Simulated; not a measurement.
# FGaGeHO (SMILES [F][GeH][O][Ga]) (doublet): what the fields show

The calculation's input:

```
crystal:
  periodic: [false, false, false]
  atoms:
    - {symbol: F, position_ang: [-1.356025, -1.153130, -2.028600]}
    - {symbol: Ga, position_ang: [-2.851818, 1.457985, 0.262306]}
    - {symbol: Ge, position_ang: [-0.640426, 0.454944, -2.178108]}
    - {symbol: O, position_ang: [-1.504694, 1.426451, -0.984632]}
    - {symbol: H, position_ang: [0.861101, 0.276200, -1.720753]}
basis:
  gaussian: {orbitals: def2-TZVPD}
magnetization: {spin_polarized: true, initial_magnetization: 1}
hamiltonian: {xc: {name: PBE0}}
output: {forces: true, orbitals: {seedname: orbitals}}
```

Launched as:

```sh
dft run input.yaml --threads 2 --pin off --max-ram 4350MiB --events-out events.jsonl --progress --plain --runs-dir runs
```

Geometry: B3LYP-D3(BJ)/def2-SVP.

Computed with an electronic-structure code, isolated molecule in a Gaussian basis; Kohn-Sham density functional theory, functional PBE0.

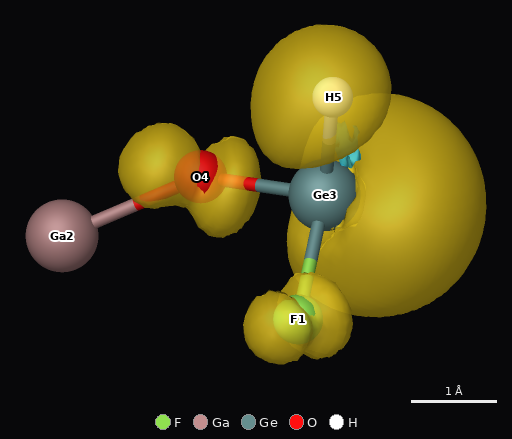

Figure 1. Isosurfaces of the spin density (α minus β) at +0.02 (yellow) and −0.02 e/Å³ (cyan), seen at an oblique angle.

Question: Where is the unpaired spin?

Answer: The unpaired spin (1 electron) lies mostly on Ge3 (about 0.7), H5 (about 0.1) and O4 (about 0.1), in electrons by Hirshfeld's partition.

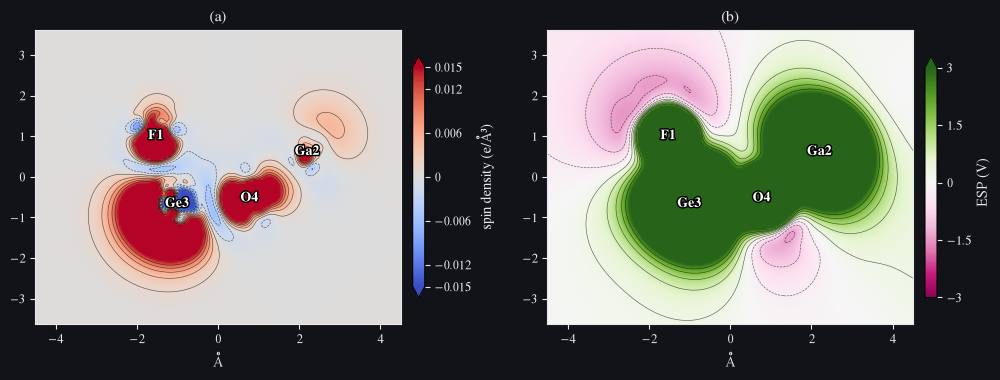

Figure 2. (a) spin density (α minus β); (b) electrostatic potential on the plane of atoms Ga2, O4 and Ge3.

Question: Read the bonding off the picture.

Answer: The section cuts through F, Ga, Ge and O sites. The unpaired spin (1 electron) lies mostly on Ge3 (about 0.7), H5 (about 0.1) and O4 (about 0.1), in electrons by Hirshfeld's partition. In this plane, outside the dense part of the molecule, the potential is most negative (−1.5 V) near F1.

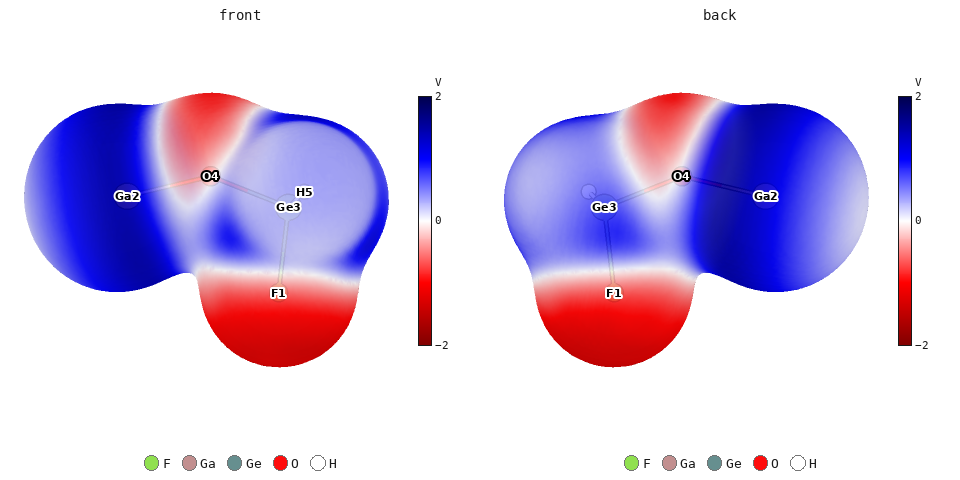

Figure 3. The molecular electrostatic potential painted on the density surface at 0.002 e/bohr³, seen from the front and from behind; the colour scale runs from red (negative) to blue (positive).

Question: Describe the electrostatic potential map.

Answer: The most negative region (about −1.4 V) lies over F1, the most positive (about +1.5 V) over Ga2.

Question: How polar is the molecule by this calculation?

Answer: Its dipole moment is 1.78 D.

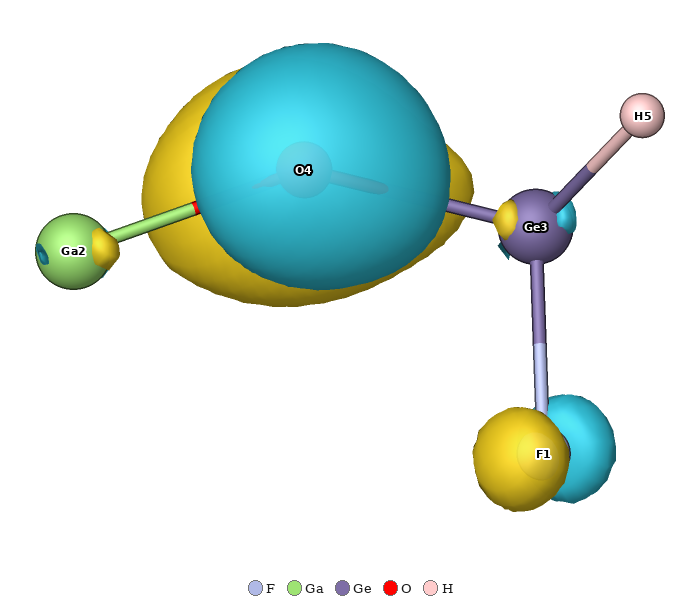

Figure 4. The HOMO−1 (β) at ±0.15 Å⁻³ᐟ² (yellow and cyan are the two phases), seen across its widest extent.

Question: Where does this orbital lie, and at what energy?

Answer: Its weight (Hirshfeld) is mainly on O4 (about 70 %), Ge3 (about 15 %) and Ga2 (about 10 %); largely a lone pair of O4. Its energy is −9.18 eV.

Run time: the run behind this (5 atoms in its input) took 8.1 s of wall time on 2 threads of Intel Xeon 6975P-C (Granite Rapids). The host was shared, and the program was a development build.
